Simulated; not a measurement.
# YN (model cell, started as CsCl type): a soft mode frozen in

Which phase does YN (model cell, started as CsCl type) fall into along its unstable mode, and how much energy does it gain?

Calculated with an electronic-structure code; DFT LDA, scalar-relativistic, plane waves, PAW.

The structure was built from a prototype and need not be the compound's stable phase.

### Step 1. Set-up

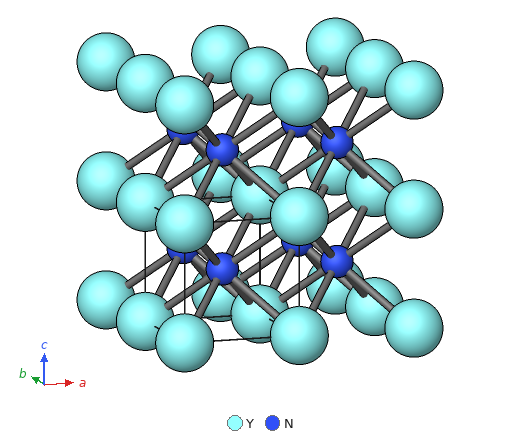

The cell as given, slightly off an axis (yttrium teal, nitrogen blue). 2×2×2 cells are drawn. Some periodic images of atoms are drawn too.

### Step 2. The dispersion

The cell comes from relaxations at this level that are not shown. Stability and thermal properties need the whole zone. Linear response on a 4×4×4 q mesh gives force constants as far as a supercell of that size would.

input.yaml

```yaml
crystal:
  lattice:
    - [2.9320316301, 0.0, 0.0]
    - [0.0, 2.9320316301, 0.0]
    - [0.0, 0.0, 2.9320316301]
  atoms:
    - { symbol: "Y", position: [0.0, 0.0, 0.0] }
    - { symbol: "N", position: [0.5, 0.5, 0.5] }
kpoints:
  mp_grid: { grid: [12, 12, 12] }
hamiltonian:
  xc: lda
scf:
  occupations: { method: methfessel_paxton, width: 0.15 }
output:
  eigenvalues: true
phonons:
  method: dfpt
  qmesh: [4, 4, 4]
  temperatures: { t_max: 1000, t_step: 50 }
  qpath:
    path:
      - [[0.0, 0.0, 0.0], [0.0, 0.5, 0.0], [0.5, 0.5, 0.0], [0.0, 0.0, 0.0], [0.5, 0.5, 0.5], [0.0, 0.5, 0.0]]
      - [[0.5, 0.5, 0.5], [0.5, 0.5, 0.0]]
    npoints: 10
```

Run with:

```bash
> dft run input.yaml --threads 4 --pin off --max-ram 7168MiB --backend cpu --events-out ev --progress --plain --runs-dir out
```

Numbers of over 12 decimals in the logs are rounded to 6 here.

The log of the run:

```text
Engine: dft, x86_64-unknown-linux-gnu
Pseudopotentials: kind: paw
Pseudopotential: Y, paw, valence charge 11, recommended cutoff 420 eV (normal), Y.paw
Pseudopotential: N, paw, valence charge 5, recommended cutoff 420 eV (normal), N.paw
Functional definition: SPW92
  exchange = slater_x
  correlation = pw_c
Crystal: 2 atoms, lattice volume = 25.206 Å³
Basis set: ecut = 420 eV, 485 PW (Γ), exchange–correlation on 40×40×40 points (8 copies of the dense FFT grid, shifted against one another)
Bands: 12, of which v1, the nominal top of the filled ones, is band 8 counted from 1 (7 counted from 0)
Symmetry: 48 space group operations
k-points: 84 of 1728
Non-local potential: Y, projectors of the file, l = 0: 3, l = 1: 2, l = 2: 2, l = 3: 1
Non-local potential: N, projectors of the file, l = 0: 2, l = 1: 2, l = 2: 1
PAW form: soft (Blöchl's): semilocal exchange-correlation on the pseudo side does not see the compensation charge
PAW frozen core: Y, regenerated for the run's functional, and the local potential with it (the file was generated under x = pbe(κ = 0.804, μ = 0.219515), c = pbe(β = 0.066725))
PAW frozen core: N, regenerated for the run's functional, and the local potential with it (the file was generated under x = pbe(κ = 0.804, μ = 0.219515), c = pbe(β = 0.066725))
PAW one-centre angular grid: Y, 590 points (default); XC on 64 Gauss nodes
PAW one-centre angular grid: N, 110 points (default); XC on 64 Gauss nodes
Initial density: superposition of atomic densities (neutral atoms: chi_scale 0, normalization atom), corrected by the library's trained network
Initial wavefunctions: pseudopotential atomic-orbital guess
Functional: x = slater, c = lda
SCF iter   1: F=—  HF=-4121.465863 eV  |F-HF|=—  |Δ(HF+E_count)|=         —  Δρ=8.30e-3  dr2=9.59e-3  ethr=1.77e-3  ⟨swp⟩=5.0  Hψ=5231  notcnv=0
preconditioner: auto → none  [metal: Δε(μ)=0.030 eV  Ē_g=16.872 eV  σ=0.150 eV  W_gap=0.17  n_scr=6 (ndim 8)  ℏωp=27.7 eV  f_vac=0.000  D(μ)=0.38/eV (n_scr^D=0)  sad-step TF]
SCF iter   2: F=—  HF=-4121.464048 eV  |F-HF|=—  |Δ(HF+E_count)|=   1.82e-3  S|Δr|=    0.00e0  Δρ=4.73e-3  dr2=3.28e-3  ethr=5.99e-5  ⟨swp⟩=1.0  Hψ=1685  notcnv=0
SCF iter   3: F=—  HF=-4121.463344 eV  |F-HF|=—  |Δ(HF+E_count)|=   7.04e-4  S|Δr|=    0.00e0  Δρ=4.95e-4  dr2=6.05e-5  ethr=2.05e-5  ⟨swp⟩=2.1  Hψ=1248  notcnv=0
SCF iter   4: F=—  HF=-4121.463325 eV  |F-HF|=—  |Δ(HF+E_count)|=   1.89e-5  S|Δr|=    0.00e0  Δρ=1.40e-4  dr2=3.77e-6  ethr=3.78e-7  ⟨swp⟩=2.5  Hψ=1696  notcnv=0
SCF iter   5: F=—  HF=-4121.463324 eV  |F-HF|=—  |Δ(HF+E_count)|=   2.08e-7  S|Δr|=    0.00e0  Δρ=2.77e-5  dr2=1.92e-7  ethr=2.36e-8  ⟨swp⟩=2.0  Hψ=1632  notcnv=0
SCF iter   6: F=—  HF=-4121.463325 eV  |F-HF|=—  |Δ(HF+E_count)|=   4.70e-7  S|Δr|=    0.00e0  Δρ=6.53e-6  dr2=1.05e-8  ethr=1.20e-9  ⟨swp⟩=2.4  Hψ=1578  notcnv=0
SCF iter   7: F=—  HF=-4121.463325 eV  |F-HF|=—  |Δ(HF+E_count)|=   2.16e-9  S|Δr|=    0.00e0  Δρ=1.48e-6  dr2=4.75e-10  ethr=6.55e-11  ⟨swp⟩=1.9  Hψ=1153  notcnv=0
SCF iter   8: F=-4121.463325 eV  HF=-4121.463325 eV  |F-HF|=1.82e-12  |Δ(HF+E_count)|=  9.19e-11  S|Δr|=    0.00e0  Δρ=7.17e-8  dr2=9.48e-13  ethr=1.00e-12  ⟨swp⟩=4.2  Hψ=4432  notcnv=0
SCF 1 converged in 8 iterations: F = -4121.463325 eV  dr2 = 9.48e-13
  greatest PAW one-centre occupation: 0.992 electrons in one spin orbital (limit 2), on the Y atom at site 0 (counted from 0), in its partial waves of l = 0
Initial density: read from a saved state, or passed on in memory by an earlier SCF of this step, an earlier step, the calling program or the single point that the run made first
iter 1 solved again at ethr=1.64e-7 eV; its pass at ethr=3.10e-3 eV (dr2=2.62e-5 eV) is discarded
SCF iter   1: F=—  HF=-4121.463326 eV  |F-HF|=—  |Δ(HF+E_count)|=         —  Δρ=4.51e-7  dr2=2.02e-11  ethr=1.64e-7  ⟨swp⟩=2.8  Hψ=7946  notcnv=0
eigensolver tolerance schedule: the retry pair's looser diagonalisation over-reported the residual by 1299952.02 of it (diagonalisation noise at an unbounded share of the residual, at the tolerance the schedule requests for it); recorded, not acted on — ethr = c·dr2/N_el stays at c = 1.0e-1
preconditioner: auto → none  [metal: Δε(μ)=0.005 eV  Ē_g=16.884 eV  σ=0.150 eV  W_gap=0.03  n_scr=6 (ndim 8)  ℏωp=27.7 eV  f_vac=0.000  D(μ)=0.37/eV (n_scr^D=0)]
SCF iter   2: F=—  HF=-4121.463325 eV  |F-HF|=—  |Δ(HF+E_count)|=   9.29e-7  S|Δr|=    0.00e0  Δρ=2.52e-7  dr2=7.15e-12  ethr=1.00e-12  ⟨swp⟩=2.0  Hψ=4447  notcnv=0
SCF iter   3: F=-4121.463325 eV  HF=-4121.463325 eV  |F-HF|=0.00e0  |Δ(HF+E_count)|=    0.00e0  S|Δr|=    0.00e0  Δρ=1.51e-7  dr2=2.36e-12  ethr=1.00e-12  ⟨swp⟩=1.0  Hψ=2352  notcnv=0
SCF 2 converged in 3 iterations: F = -4121.463325 eV  dr2 = 2.36e-12
phonons: the bands overlap, so this run is a metal and interpolates without the dipole-dipole term. If the crystal is really an insulator or semiconductor, its LO-TO splitting is missing
NSCF: frozen V_eff on 84 k-points
NSCF: frozen V_eff on 196 k-points
DFPT response loops at q = (0, 0, 0) (fractional): preconditioner auto → Kerker (q_TF=auto, 2.529 Å⁻¹) (partly filled bands, converged f_vac=0.000); β = 1.00, the filter's whole step (`scf.mixing.beta` (0.50) is not read by the response loops under this deck's `scf.mixing.preconditioner`; to damp them name `kerker` or `kerker_dos`, under which they read `scf.mixing.beta`, and type it under 1.00, their step now; both keys bind the ground state too); Broyden in place of MSR1
NSCF: frozen V_eff on 1176 k-points
DFPT response loops at q = (0, 0, 0.25) (fractional): mixed as the last ones told, above
NSCF: frozen V_eff on 686 k-points
DFPT response loops at q = (0, 0, -0.5) (fractional): mixed as the last ones told, above
NSCF: frozen V_eff on 2016 k-points
DFPT response loops at q = (0, 0.25, 0.25) (fractional): mixed as the last ones told, above
NSCF: frozen V_eff on 1176 k-points
DFPT response loops at q = (0, 0.25, -0.5) (fractional): mixed as the last ones told, above
NSCF: frozen V_eff on 686 k-points
DFPT response loops at q = (0, -0.5, -0.5) (fractional): mixed as the last ones told, above
NSCF: frozen V_eff on 1872 k-points
DFPT response loops at q = (0.25, 0.25, 0.25) (fractional): mixed as the last ones told, above
NSCF: frozen V_eff on 2016 k-points
DFPT response loops at q = (0.25, 0.25, -0.5) (fractional): mixed as the last ones told, above
NSCF: frozen V_eff on 1176 k-points
DFPT response loops at q = (0.25, -0.5, -0.5) (fractional): mixed as the last ones told, above
NSCF: frozen V_eff on 392 k-points
DFPT response loops at q = (-0.5, -0.5, -0.5) (fractional): mixed as the last ones told, above
SCF converged after 8 iterations
Stability not checked: this state was not tested for a lower state beside it, because cold or Methfessel-Paxton smearing, or corrected tetrahedra, fill the levels in a way that the test cannot read (fill_not_monotonic; see scf.lower_state_search)
Free energy (F): -4121.463325 eV
Harris-Foulkes:  -4121.463325 eV  (|F-HF|=1.82e-12)
Internal energy: -4121.463272 eV  (E = F + TS)
E sigma→0 (E₀):  -4121.463312 eV
Entropy (-TS):   -0.000053 eV (-0.027 meV/atom)
Fermi energy:    14.724439 eV
--- Per-component energies (eV) ---
  E_band       = -17.701175
  E_kinetic    = 439.657158
  E_local      = -500.826042  (includes V_loc(G=0)·N_el)
  E_nonlocal   = 100.569035
  E_hartree    = 148.808817
  E_xc         = -234.220980
  E_vxc        = -278.526779  (∫ρ·V_xc dr)
  E_paw        = -2842.036863  (= ΣΔE_a)
  E_vpaw       = -76.192249  (= ΣTr[D̂ρ^β])
  E_aug_tail   = 0.000090  (compensation charges beyond the density's cutoff)
  E_ewald      = -1233.824115
  E_core_change = 0.409630  (= ΣΔE_core)
  E_smearing   = -0.000053  (= −TS)
  E_closure    = -0.000000  (closes the sum)
  Σ components = -4121.463325   (vs F -4121.463325, Δ=0.00e0)
--- Band table (eV; the first three rows and the last of 84) ---
  k-point 0: bands = [... 4 lower, 1.0711, 13.9034, 13.9034, 14.8219, 14.8219, 14.8219, 20.4088, 22.1621]
  k-point 1: bands = [... 4 lower, 1.2081, 13.5485, 13.9680, 14.7242, 14.7242, 15.1345, 20.7595, 22.1579]
  k-point 2: bands = [... 4 lower, 1.5707, 12.6574, 14.1523, 14.4586, 14.4586, 16.0851, 21.5890, 22.1733]
  k-point 83: bands = [... 4 lower, 3.4789, 9.6366, 9.6366, 9.6366, 23.0535, 23.0535, 23.0535, 25.0319]
--- Phonons (Γ-DFPT): 2 representative perturbations + reference (Σ response iterations 5) ---
  ASR residual: 7.026e-5 → 0.000e0 eV/Å²; symmetrization residual: 9.933e-7 eV/Å²
  ASR residual per site (eV/Å²): 7.03e-5 2.49e-5
  Γ frequencies (cm⁻¹): -213.59 -213.59 -213.59 0.00 0.00 0.00
--- Phonons (arbitrary-q DFPT): 10 irreducible q on the 4×4×4 mesh ---
  q = [0.0000, 0.0000, 0.0000] (star 1, of the zone-centre solve; hermiticity 9.79e-7, symmetrization 1.01e-12): -213.59 -213.59 -213.59 -0.00 0.00 0.00
  q = [0.0000, 0.0000, 0.2500] (star 6, 4 solved perturbations in 1848 linear systems a pass and spin channel, the states on 588 of 1728 k-point pairs; hermiticity 1.31e-7, symmetrization 4.21e-14): -158.02 -158.02 60.10 60.10 196.07 452.44
  q = [0.0000, 0.0000, -0.5000] (star 3, 4 solved perturbations in 1078 linear systems a pass and spin channel, the states on 343 of 1728 k-point pairs; hermiticity 8.00e-9, symmetrization 2.13e-9): -153.92 -153.92 182.40 182.40 275.18 551.55
  q = [0.0000, 0.2500, 0.2500] (star 12, 4 solved perturbations in 3108 linear systems a pass and spin channel, the states on 1008 of 1728 k-point pairs; hermiticity 1.14e-7, symmetrization 5.69e-14): -145.81 -84.38 162.82 167.05 341.94 470.47
  q = [0.0000, 0.2500, -0.5000] (star 12, 6 solved perturbations on 588 of 1728 k-point pairs; hermiticity 9.40e-8, symmetrization 1.76e-9): -162.99 -124.14 138.92 244.44 369.62 502.76
  q = [0.0000, -0.5000, -0.5000] (star 3, 4 solved perturbations in 1078 linear systems a pass and spin channel, the states on 343 of 1728 k-point pairs; hermiticity 4.32e-8, symmetrization 1.28e-11): -271.34 -171.66 232.73 232.73 436.40 436.40
  q = [0.2500, 0.2500, 0.2500] (star 8, 2 solved perturbations on 936 of 1728 k-point pairs; hermiticity 7.03e-8, symmetrization 7.17e-14): 131.48 144.67 144.67 363.50 363.50 432.28
  q = [0.2500, 0.2500, -0.5000] (star 12, 4 solved perturbations in 3108 linear systems a pass and spin channel, the states on 1008 of 1728 k-point pairs; hermiticity 6.16e-8, symmetrization 1.84e-8): 117.90 124.03 224.96 327.40 384.61 475.93
  q = [0.2500, -0.5000, -0.5000] (star 6, 4 solved perturbations in 1848 linear systems a pass and spin channel, the states on 588 of 1728 k-point pairs; hermiticity 2.62e-8, symmetrization 1.20e-8): 100.24 216.86 216.86 339.90 445.55 445.55
  q = [-0.5000, -0.5000, -0.5000] (star 1, 2 solved perturbations on 196 of 1728 k-point pairs; hermiticity 1.03e-9, symmetrization 5.13e-10): 201.99 201.99 201.99 458.18 458.18 458.18
  sum rule: each row above includes the acoustic sum rule's correction from the zone centre's row sums; it moved no ω² by more than (0.70 cm⁻¹)²
  mesh force constants: q→R imaginary residual 6.56e-19; ASR residual 7.026e-5 → 0.000e0 eV/Å²; symmetrization residual 7.994e-15 eV/Å²
  interpolated dispersion: 62 rows × 6 modes
  density of states and harmonic sums: on the 24×24×24 q-mesh, interpolated from the force constants of a 4×4×4 supercell (no non-analytic term)
  largest difference from the sums on the solved wave vectors: F 9.07e-3 eV, S 8.95e-6 and C_V 2.43e-6 eV/K
  zero-point energy: 0.082490 eV/cell   skipped modes (ω ≤ 0): 589, of them read as no rigid motion or as one in doubt: 586 (1.219e0 modes/cell left out, lowest -271.34 cm⁻¹)   left out of the sums: 2.03e-1 of the cell's modes: C_V's classical limit lies that fraction below 3 k_B per atom; for a crystal, a wire or a layer, F and S can be off by more, and a phonons.interpolated_qmesh denser along its periods is the remedy for the sampling
```

Wall time 1.7 min (4 threads of Intel Xeon Platinum 8259CL at 2.50GHz (Skylake/Cascade Lake), shared host); peak memory 1.1 GiB; 6.3 min of CPU time.

In the SCF lines HF is the Harris–Foulkes energy and dr2 the Hartree energy of the density residual, in eV; the loop may stop once dr2 is under the threshold and the program's other checks hold. Hψ counts applications of the Hamiltonian.

This step gave:

| Property | Result |
| --- | --- |
| volume per atom | 12.60 Å³ |
| gap on the k-mesh | 0 eV |
| sum-rule residual before enforcement | 7.03e-5 eV/Å² |
| lowest frequency on the path | -271.3 cm⁻¹ |
| point group | m-3m |
| highest frequency on the path or at a solved wavevector | 551.5 cm⁻¹ |
| highest optical mode at the zone centre (no LO-TO term) | -213.6 cm⁻¹ |
| lowest optical zone-centre mode | -213.6 cm⁻¹ |
| lowest mode on the q mesh (acoustic modes at Γ apart) | -271.3 cm⁻¹ |

Frequencies (cm⁻¹) solved at each irreducible wavevector; negative means imaginary. Frequencies by wavevector, by row:

| q in reciprocal lattice units | star | mode 1 | mode 2 | mode 3 | mode 4 | mode 5 | mode 6 |
| --- | --- | --- | --- | --- | --- | --- | --- |
| 0 0 0 | 1 | -213.6 | -213.6 | -213.6 | 0 | 0 | 0 |
| 0 0 0.25 | 6 | -158 | -158 | 60.1 | 60.1 | 196.1 | 452.4 |
| 0 0 -0.5 | 3 | -153.9 | -153.9 | 182.4 | 182.4 | 275.2 | 551.5 |
| 0 0.25 0.25 | 12 | -145.8 | -84.4 | 162.8 | 167.1 | 341.9 | 470.5 |
| 0 0.25 -0.5 | 12 | -163 | -124.1 | 138.9 | 244.4 | 369.6 | 502.8 |
| 0 -0.5 -0.5 | 3 | -271.3 | -171.7 | 232.7 | 232.7 | 436.4 | 436.4 |
| 0.25 0.25 0.25 | 8 | 131.5 | 144.7 | 144.7 | 363.5 | 363.5 | 432.3 |
| 0.25 0.25 -0.5 | 12 | 117.9 | 124 | 225 | 327.4 | 384.6 | 475.9 |
| 0.25 -0.5 -0.5 | 6 | 100.2 | 216.9 | 216.9 | 339.9 | 445.6 | 445.6 |
| -0.5 -0.5 -0.5 | 1 | 202 | 202 | 202 | 458.2 | 458.2 | 458.2 |

Interpolated from a 4×4×4 q mesh. Phonon branches along the path, in cm⁻¹:

| point | branch 1 | branch 2 | branch 3 | branch 4 | branch 5 | branch 6 |
| --- | --- | --- | --- | --- | --- | --- |
| Γ | -214 | -214 | -214 | 0 | 0 | 0 |
| X | -154 | -154 | 182 | 182 | 275 | 552 |
| M | -271 | -172 | 233 | 233 | 436 | 436 |
| Γ | -214 | -214 | -214 | 0 | 0 | 0 |
| R | 202 | 202 | 202 | 458 | 458 | 458 |
| X | -154 | -154 | 182 | 182 | 275 | 552 |
| jump to R | 202 | 202 | 202 | 458 | 458 | 458 |
| M | -271 | -172 | 233 | 233 | 436 | 436 |

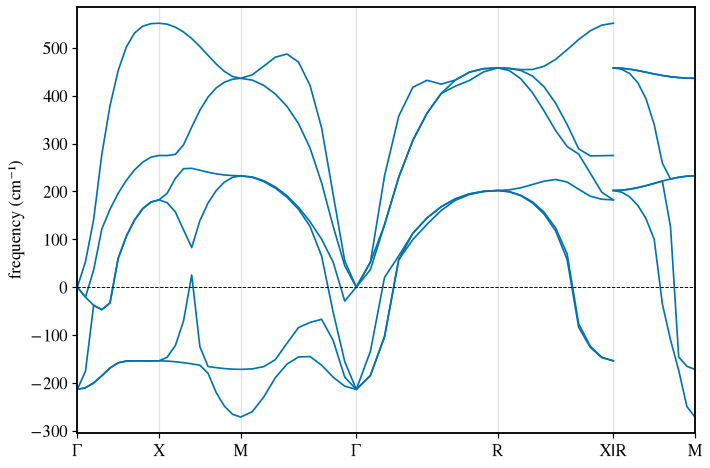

Phonon branches along the path.

Symmetry leaves 10 wavevectors to solve. The lowest mode among them, the acoustic zeros apart, lies at q = (0, -0.5, -0.5) and is imaginary, 271.3i cm⁻¹, so the energy falls along it.

### Step 3. The mode frozen in, largest atomic shift 0 Å

The mode followed lies at Γ with frequency 213.6i cm⁻¹ and is 3-fold degenerate, one of the unstable modes though not the softest. At small amplitude the distorted cell has space group no. 99 by a symmetry search on the positions. The undistorted cell that holds it gives the zero of energy on the same k mesh.

input.yaml, the sections that differ from step 2:

```yaml
output:
  forces: true
  stress: true
  eigenvalues: true
# crystal, kpoints, hamiltonian, scf: as in step 2
# phonons: removed
```

The log of the run:

```text
[...]
Crystal: 2 atoms, lattice volume = 25.206 Å³
Basis set: ecut = 420 eV, 485 PW (Γ)
Bands: 12, of which v1, the nominal top of the filled ones, is band 8 counted from 1 (7 counted from 0)
Symmetry: 48 space group operations
[...]
k-points: 84 of 1728
[...]
--- Band table (eV; the first three rows and the last of 84) ---
  k-point 0: bands = [... 4 lower, 1.0712, 13.9034, 13.9034, 14.8219, 14.8219, 14.8219, 20.4088, 22.1620]
  k-point 1: bands = [... 4 lower, 1.2081, 13.5485, 13.9680, 14.7243, 14.7243, 15.1346, 20.7596, 22.1578]
  k-point 2: bands = [... 4 lower, 1.5708, 12.6574, 14.1523, 14.4586, 14.4586, 16.0851, 21.5891, 22.1733]
  k-point 83: bands = [... 4 lower, 3.4789, 9.6367, 9.6367, 9.6367, 23.0536, 23.0536, 23.0536, 25.0319]
[key lines of the parts left out:]
SCF converged after 6 iterations
Free energy (F): -4121.463324 eV
Fermi energy:    14.724462 eV
P = ⅓ Tr σ = 0.0010 GPa (0.010 kbar)
```

Wall time 0.6 s (4 threads); peak memory 0.33 GiB; 1.6 s of CPU time.

Numbers from this step:

```
pressure                         : 9.66e-4 GPa
energy from the undistorted cell : 0 meV/atom
```

The run ends at a pressure of 0.00 GPa.

### Step 4. The mode frozen in, largest atomic shift 0.22 Å

The atoms are moved along the unstable eigenvector, the largest shift by 0.22 Å, with the cell fixed.

input.yaml, the sections that differ from step 3:

```yaml
crystal:
  lattice:
    - [2.9320316301, 0.0, 0.0]
    - [0.0, 2.9320316301, 0.0]
    - [0.0, 0.0, 2.9320316301]
  atoms:
    - { symbol: "Y", position: [0.0, 0.0118213991, 0.0] }
    - { symbol: "N", position: [0.5, 0.424966703, 0.5] }
# kpoints, hamiltonian, scf, output: as in step 3
```

The log of the run:

```text
[...]
Crystal: 2 atoms, lattice volume = 25.206 Å³
Basis set: ecut = 420 eV, 485 PW (Γ)
Bands: 12, of which v1, the nominal top of the filled ones, is band 8 counted from 1 (7 counted from 0)
Symmetry: 8 space group operations
[...]
k-points: 196 of 1728 (time reversal used)
[...]
--- Band table (eV; the first three rows and the last of 196) ---
  k-point 0: bands = [... 4 lower, 1.0971, 12.8370, 13.9230, 14.7135, 14.7135, 16.1879, 20.2060, 22.1699]
  k-point 1: bands = [... 4 lower, 1.2379, 12.8542, 13.6205, 14.6070, 14.9947, 16.1049, 20.5373, 22.0344]
  k-point 2: bands = [... 4 lower, 1.6082, 12.4875, 13.2983, 14.3185, 15.5239, 16.2040, 21.2834, 21.9560]
  k-point 195: bands = [... 4 lower, 3.2460, 9.7106, 9.7106, 9.8328, 22.3570, 22.3570, 23.3360, 25.0595]
[key lines of the parts left out:]
SCF converged after 6 iterations
Free energy (F): -4121.495484 eV
Fermi energy:    14.718882 eV
P = ⅓ Tr σ = 3.2101 GPa (32.101 kbar)
```

Elapsed: 1.4 s, on 4 threads; peak memory 0.43 GiB.

Numbers from this step:

- pressure: 3.210 GPa
- energy from the undistorted cell: -16.14 meV/atom

The energy, extrapolated to zero smearing, is -16.14 meV/atom against the undistorted cell.

The run ends at a pressure of 3.21 GPa, with forces up to 0.059 eV/Å.

### Step 5. Energy along the mode, all amplitudes (two of the runs are shown above)

An imaginary frequency means negative curvature, so the energy should fall and then rise again as anharmonic terms take over.

This step gave:

```
depth at the lowest point sampled  : 16.14 meV/atom
largest atomic shift at that point : 0.22 Å
```

Table of energy from the parent by largest atomic shift:

| largest atomic shift (Å) | energy from the parent (meV/atom) |
| --- | --- |
| 0.000 | 0 |
| 0.040 | -1.04 |
| 0.080 | -3.78 |
| 0.140 | -9.86 |
| 0.220 | -16.1 |
| 0.320 | -10.3 |
| 0.450 | 35.6 |

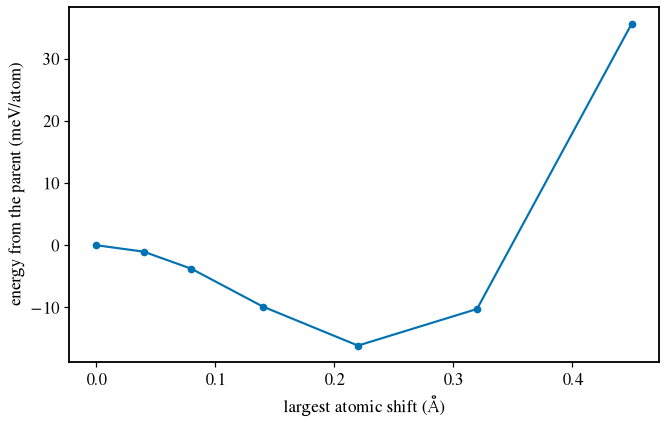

Energy from the parent, plotted against largest atomic shift.

Displacement at unit largest shift by atom:

| atom | x (Å) | y (Å) | z (Å) | size |
| --- | --- | --- | --- | --- |
| Y1 | 0.00 | 0.16 | 0.00 | 0.16 |
| N2 | 0.00 | -1.00 | 0.00 | 1.00 |

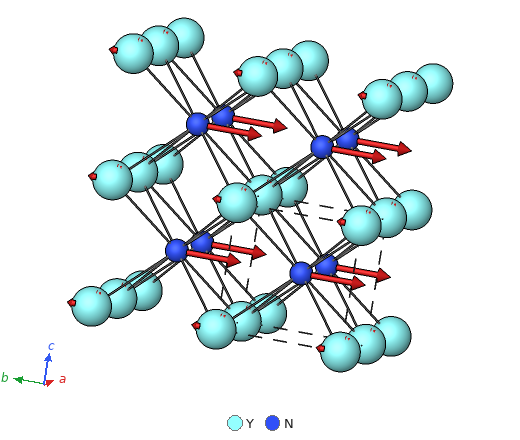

Displacement at unit largest shift as arrows, the longest 1 Å. 2×2×2 cells are drawn. Some periodic images of atoms are drawn too.

The lowest of the steps tried is at 0.22 Å, 16.1 meV/atom below the parent; the bottom of the well need not coincide with a step.

[end of part 1 of 2]

[Logs are printed without paths, hosts, clocks, repeated set-up lines and the standing remarks that a program may print on its own settings, such as how far it seeks lower states.]

[Hosts, paths, dates, database ids (printed as entryN), source tags and the programs' standing remarks are cut or masked in the printed files.]
